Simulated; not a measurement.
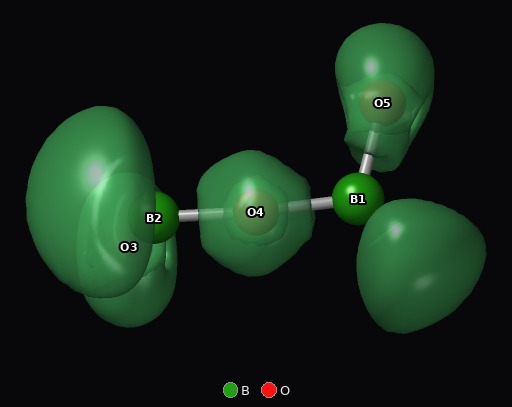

The picture shows: B2O3 (quintet). Isosurface of the electron localisation function at 0.75 (green), seen at an oblique angle. Core shells and regions of very low density are left out.

Geometry: PBE-D4/def2-SVP.

These are results of UKS PBE0-D4/def2-TZVP, not measurements.

The calculation's input:

```
crystal:
  periodic: [false, false, false]
  atoms:
    - {symbol: B, position_ang: [1.091338, -0.648265, -0.607110]}
    - {symbol: B, position_ang: [-1.368986, 0.108168, 0.308645]}
    - {symbol: O, position_ang: [-1.517728, 1.433077, 0.079389]}
    - {symbol: O, position_ang: [-0.179656, -0.350290, -0.192648]}
    - {symbol: O, position_ang: [1.975021, -0.542699, 0.411715]}
basis:
  gaussian: {orbitals: def2-TZVP, initial_orbitals: start.molden}
magnetization: {spin_polarized: true, initial_magnetization: 4}
hamiltonian: {xc: pbe0, dispersion: d4}
scf: {omitted_lower_state_checks: [starts]}
output: {orbitals: {seedname: orbitals}}
```

Command:

```sh
dft run in.yaml --threads 4 --pin off --events-out ev --progress --plain --max-ram 3916MiB
```

Question: Identify the bonds, lone pairs and shells in this picture.

Answer: At this value the surface marks out three regions on O in which the atom's valence shell and bonds are merged and two lobes on B, pointing away from the bonds (non-bonding electrons).

Values along some short contacts:
B–O (1.35 Å): the ELF peaks at about 0.90 between the atoms, as expected for a polar covalent bond.

Run time: the PBE0-D4/def2-TZVP single point behind this (5 atoms in its input) took 2.2 s of wall time on 4 threads of Arm Neoverse V2. The host was shared, and the program was a development build.
